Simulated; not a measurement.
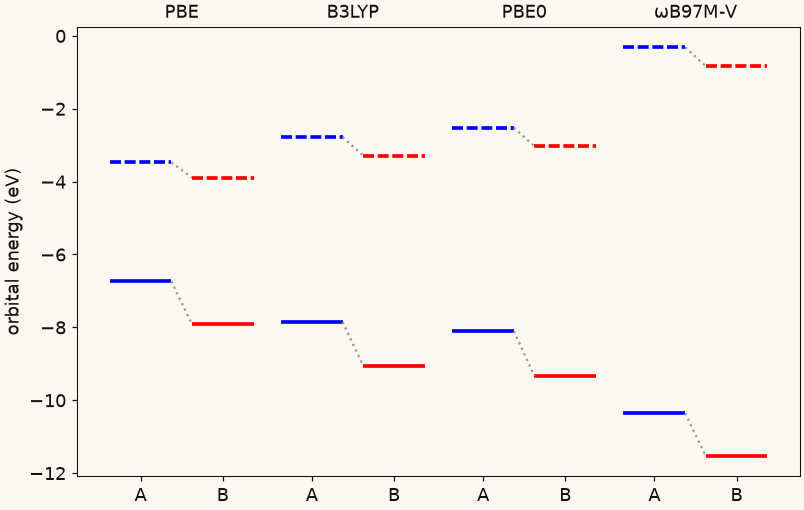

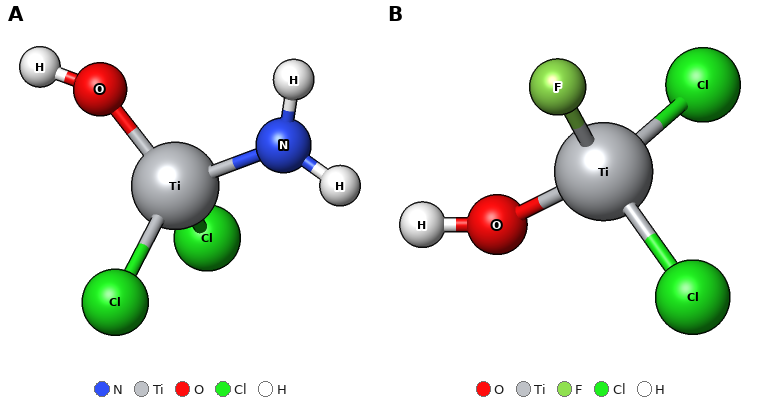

One change: A, TiNH₃OCl₂ (SMILES [NH2][Ti]([OH])([Cl])[Cl]), becomes B, TiHOCl₂F (SMILES [OH][Ti]([F])([Cl])[Cl]). NH₂ on Ti is replaced by F. HOMO (solid) and LUMO (dashed) computed in def2-TZVPP at PBE0-D4/def2-TZVP geometries, both minima by their frequencies, gas phase.

Question: What does the change do to HOMO and LUMO?

Answer: PBE: the HOMO falls by 1.18 eV, the LUMO falls by 0.42 eV, and the separation goes from 3.26 to 4.03 eV. B3LYP: the HOMO falls by 1.20 eV, the LUMO falls by 0.51 eV, and the separation goes from 5.07 to 5.77 eV. PBE0: the HOMO falls by 1.23 eV, the LUMO falls by 0.51 eV, and the separation goes from 5.59 to 6.30 eV. ωB97M-V: the HOMO falls by 1.17 eV, the LUMO falls by 0.52 eV, and the separation goes from 10.05 to 10.70 eV.

Question: Do the functionals agree on the effect?

Answer: They agree on the direction for both levels; the HOMO shift lies between −1.23 and −1.17 eV and the LUMO shift between −0.52 and −0.42 eV, while the separations themselves differ by up to 6.8 eV between functionals.
